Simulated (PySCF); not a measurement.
## Run report: SiHSClF2, single-point calculation

System: SiHSClF2, SMILES F[Si](F)(S)Cl.
Method: CAM-B3LYP/pc-0, RKS (PySCF 2.14.0).

The geometry comes from this level: PBE0-D4/def2-TZVP.

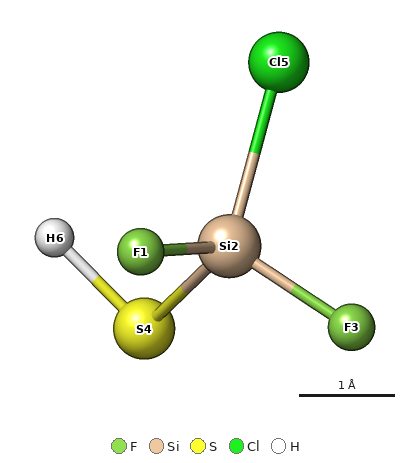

Figure 1. The structure as given in the input (ball-and-stick view, seen at a tilt; atoms are numbered from 1 in the order of the input). Bond lengths as drawn: Cl–Si 2.02 Å, F–Si 1.58 Å, H–S 1.35 Å and S–Si 2.10 Å.

**Input file (input.py)**
```python
# F[Si](F)(S)Cl
from pyscf import gto, dft

mol = gto.M(
    atom='''
F        0.963400      -0.052900       1.442800
Si       0.337800      -0.341700       0.024100
F        0.460600      -1.889100      -0.244500
S       -1.704700       0.119100      -0.051300
Cl       1.458000       0.665600      -1.322100
H       -1.473100       1.435000       0.104800
''',
    verbose=3,
    max_memory=1860,
    charge=0,
    basis='pc-0',
)

calc0 = dft.RKS(mol, xc='cam-b3lyp')
calc0.conv_tol = 1e-10
calc0.grids.level = 4
calc0.kernel()
if not calc0.converged:
    calc0 = calc0.newton().run(calc0.mo_coeff, calc0.mo_occ)

etot = calc0.e_tot
print('E(%s) = %.9f' % ('CAM-B3LYP', etot))
```

Hardware: 1 thread of Arm Neoverse V1, 24 GiB of memory available, shared host.

Launched with:
```bash
OMP_NUM_THREADS=1 python input.py
```

**Log**
```
converged SCF energy = -1347.08165011797
E(CAM-B3LYP) = -1347.081650118
```

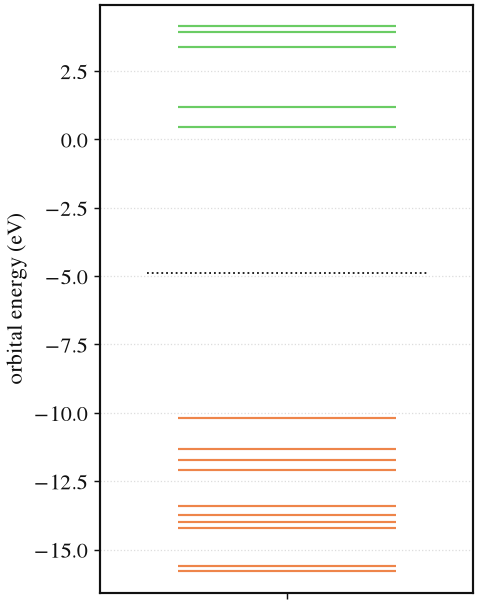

Figure 2. Orbital energies near the frontier; the dotted line parts filled from empty levels, and levels within 0.02 eV of each other stand side by side. Highest filled −10.18 eV, lowest empty 0.43 eV, 10.61 eV apart.

**Summary**

- outcome: converged
- total energy: −1347.081650 hartree
- basis functions: 59
- HOMO: −10.18 eV
- LUMO: 0.43 eV
- dipole moment: 1.84 D
- wall time: 11 s
- peak memory: 0.33 GiB
